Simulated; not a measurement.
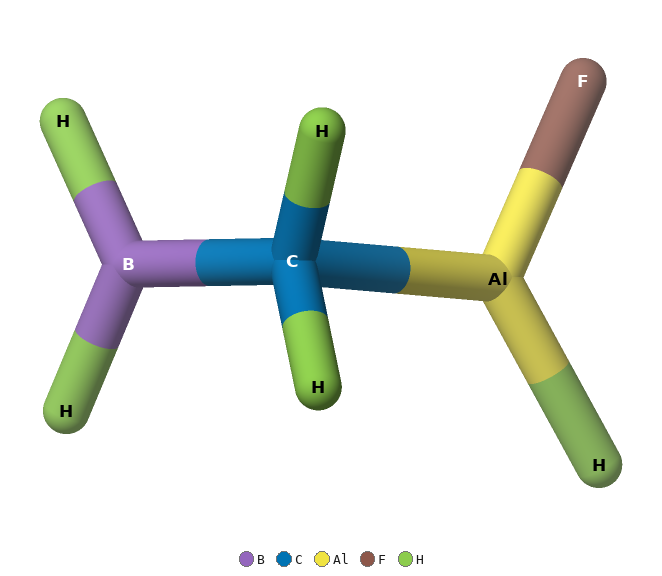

Computed geometry: PBE-D4/def2-SVP optimisation. No frequency run is at hand to confirm it as a minimum. Level of theory: RKS PBE-D4/def2-SVP.

Estimate the dipole moment.

1.71 D.

Estimate the dispersion correction.

−13.5 kJ/mol.

The run behind this (9 atoms in its input) took 32 s of wall time on 2 threads of Arm Neoverse V2. The host was shared, so the time is rough. The program was a development build.
